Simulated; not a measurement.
# Calculations on C₂H₅Ge

Part 1: Relaxation

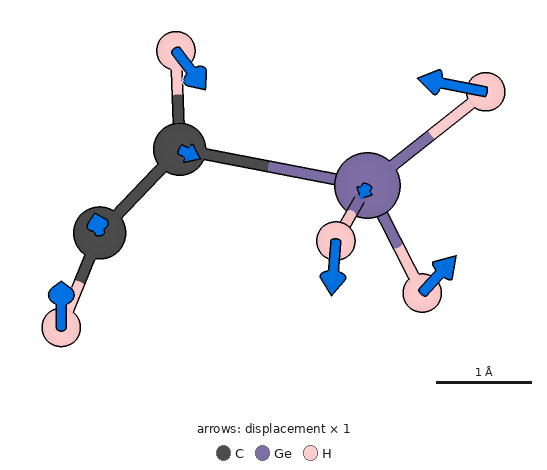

A relaxation of C$_{2}$H$_{5}$Ge (multiplicity 2) (started from a transition state, displaced along its imaginary mode). The starting structure is drawn; blue arrows show the displacements, at their true length. The two geometries are superimposed by the best rigid fit.

A ball-and-stick model, seen at a tilt.

Theory: UKS PBE0-D4/def2-TZVP.

Input file:
```yaml
crystal:
  periodic: [false, false, false]
  atoms:
    - {symbol: C, position_ang: [-0.865962, 0.049102, -0.799293]}
    - {symbol: C, position_ang: [-0.511464, -0.815001, -1.585857]}
    - {symbol: Ge, position_ang: [0.414255, 0.404692, 0.975282]}
    - {symbol: H, position_ang: [-1.779056, 0.722844, -0.782246]}
    - {symbol: H, position_ang: [0.150829, -1.615398, -1.986658]}
    - {symbol: H, position_ang: [0.158800, 1.297522, 2.288260]}
    - {symbol: H, position_ang: [1.701134, 0.966127, 0.377286]}
    - {symbol: H, position_ang: [0.731364, -1.009787, 1.513225]}
basis:
  gaussian: {orbitals: def2-TZVP}
magnetization: {spin_polarized: true, initial_magnetization: 1}
hamiltonian: {xc: pbe0, dispersion: d4}
relax: {f_tol: 0.005, max_steps: 200}
```

Command:
```bash
dft run in.yaml --threads 4 --pin off --events-out ev --progress --plain --max-ram 9574MiB
```

### What happened in the run?

The atom that moves furthest after the best rigid fit is H6 (0.81 Å). Largest moves by element: H 0.81 Å, C 0.29 Å, Ge 0.18 Å. Near-neighbour distances that change, for instance: C1–Ge3 2.217 → 1.959 Å, C1–C2 1.221 → 1.299 Å, Ge3–H6 1.608 → 1.539 Å, C1–H4 1.135 → 1.090 Å. Bond angles that change, for instance: C1–Ge3–H6 130.6° → 109.9°, C1–C2–H5 156.0° → 137.5°, C2–C1–H4 131.6° → 121.1°. Among other motions, groups turn about C1–Ge3 by about 50°. The energy falls by 0.782 eV in 13 accepted moves (15 points after the start). Largest force component: 4.1 eV/Å at the start, 0.0025 eV/Å at the end. The line search rejected the trial steps at points 3, 11 of the run, counted from 0.

Part 2: Relaxation

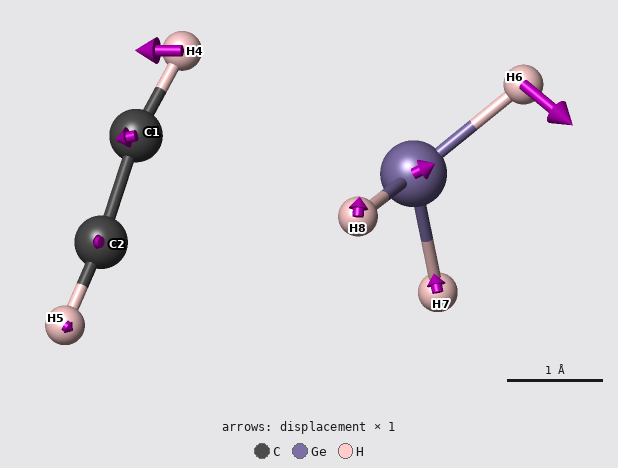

A relaxation of C2H5Ge (multiplicity 2) (started from a transition state, displaced along its imaginary mode). The starting structure is drawn; purple arrows show the displacements, at their true length. The two geometries are superimposed by the best rigid fit.

The picture is a ball-and-stick view, seen at a tilt.

Level of theory: UKS PBE0-D4/def2-TZVP.

Input
```yaml
crystal:
  periodic: [false, false, false]
  atoms:
    - {symbol: C, position_ang: [-1.247101, -0.038589, -1.254313]}
    - {symbol: C, position_ang: [-0.433978, -0.933757, -1.660169]}
    - {symbol: Ge, position_ang: [0.561584, 0.520015, 1.289236]}
    - {symbol: H, position_ang: [-1.798112, 0.762054, -0.787853]}
    - {symbol: H, position_ang: [0.152282, -1.668828, -2.050947]}
    - {symbol: H, position_ang: [0.310266, 1.330104, 2.517550]}
    - {symbol: H, position_ang: [1.749555, 1.034324, 0.401331]}
    - {symbol: H, position_ang: [0.705405, -1.005223, 1.545164]}
basis:
  gaussian: {orbitals: def2-TZVP}
magnetization: {spin_polarized: true, initial_magnetization: 1}
hamiltonian: {xc: pbe0, dispersion: d4}
relax: {f_tol: 0.005, max_steps: 200}
```

Command:
```bash
dft run in.yaml --threads 4 --pin off --events-out ev --progress --plain --max-ram 9574MiB
```

Q: Atoms of which element are displaced furthest, and by how much?

A: Hydrogen: up to 0.74 Å, against 0.26 Å for germanium.

Q: Describe the change and its energy.

A: After 15 accepted moves (17 points after the start) the energy has fallen by 0.462 eV. The largest force component goes from 6.2 to 0.0049 eV/Å. The line search rejected the trial steps at points 6, 8 of the run, counted from 0. The atom that moves furthest after the best rigid fit is H6 (0.74 Å). Largest moves by element: H 0.74 Å, Ge 0.26 Å, C 0.24 Å. Some distances before and after: C1–C2 1.276 → 1.197 Å, Ge3–H6 1.493 → 1.543 Å, C2–H5 1.018 → 1.065 Å, Ge3–H7 1.570 → 1.538 Å. Among the angles between lasting bonds that change: C2–C1–H4 169.9° → 179.7°, C1–C2–H5 174.7° → 179.7°, H6–Ge3–H7 114.5° → 110.8°.

Limits of the set-up: the start holds two separate molecules, 3.2 Å apart at their closest, whose relative position is a soft coordinate.

Part 3: Reaction

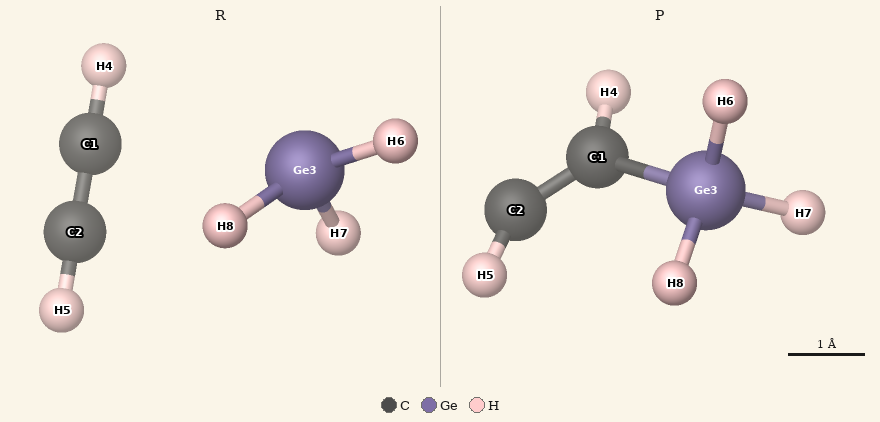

Reactant (R) and product (P) of one elementary step of C$_{2}$H$_{5}$Ge (multiplicity 2). A ball-and-stick model, seen at a tilt.

Stationary points at PBE0-D4/def2-TZVP, single-point energies with CCSD(T)/CBS, wB97X-V, BHLYP-D4 (def2-TZVPP where no basis is named). The energies are electronic, without zero-point or thermal terms, and both ends are the minima reached downhill from the saddle, with any fragments still in contact. CCSD(T)/CBS stands for a frozen-core estimate: MP2 correlation extrapolated from def2-TZVPP and def2-QZVPP, CCSD(T) minus MP2 from the smaller set.

R:
```xyz
8

C    -1.3154   -0.1062   -1.4745
C    -0.4902   -0.9262   -1.7581
Ge    0.5784    0.6286    1.5261
H    -2.0520    0.6219   -1.2275
H     0.2459   -1.6548   -2.0056
H     0.9470    1.2483    2.8900
H     1.5539    1.0946    0.4320
H     0.5323   -0.9062    1.6176
```

P:
```xyz
8

C    -0.6648    0.1898   -0.7315
C    -0.7319   -0.9128   -1.4156
Ge    0.5060    0.3570    0.8298
H    -1.2598    1.0610   -1.0065
H    -0.2847   -1.8974   -1.3884
H    -0.3302    0.6924    2.0773
H     1.5257    1.4866    0.6005
H     1.2395   -0.9763    1.0343
```

> What is the transition state like, and how high is the barrier?

Counted by bonded pieces, R holds C₂H₂ + GeH₃ and P holds C₂H₅Ge. From R over the saddle to P, a bond forms: C1–Ge3 (3.62 → 2.69 → 1.96 Å). The saddle has one imaginary mode, 269i cm⁻¹. With CCSD(T)/CBS the barrier is 5.5 kcal/mol from R and 21.9 kcal/mol from P, and P lies 16.4 kcal/mol below R. By Pauling bond orders of the changing bonds the saddle lies closer to R, the higher end, as Hammond's postulate suggests.

```csv
level,barrier from R (kcal/mol),barrier from P (kcal/mol),P less R (kcal/mol)
CCSD(T)/CBS,5.5,21.9,−16.4
wB97X-V,4.6,24.4,−19.8
BHLYP-D4,5.0,24.2,−19.2
```

Saddle geometry:

```xyz
8

C    -1.0565    0.0053   -1.0268
C    -0.4727   -0.8744   -1.6230
Ge    0.4879    0.4624    1.1323
H    -1.7886    0.7424   -0.7850
H     0.1516   -1.6421   -2.0188
H     0.2345    1.3138    2.4029
H     1.7253    1.0002    0.3893
H     0.7184   -1.0075    1.5292
```

The saddle point in the same view, with dashed sticks for the bonds that form or break:

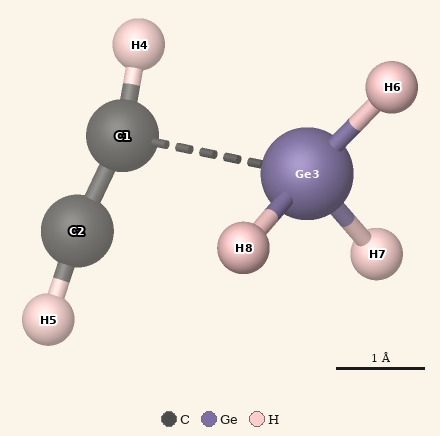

Limits of the set-up: the start holds two separate molecules, 3.5 Å apart at their closest, whose relative position is a soft coordinate.

Wall times with 8 atoms in the input, where recorded: BHLYP-D4/def2-TZVPP (3 runs), 2.5 to 2.9 s each; wB97X-V/def2-TZVPP (3 runs), 6 to 6.5 s each; PBE0-D4/def2-TZVP (2 runs), 37 s each; PBE0-D4/def2-TZVP vibrational analysis (3 runs), 55 to 64 s each. They ran on 4 threads of Arm Neoverse V2. This isn't a like-for-like benchmark. The hosts were shared, so the times are rough. The program was a development build.
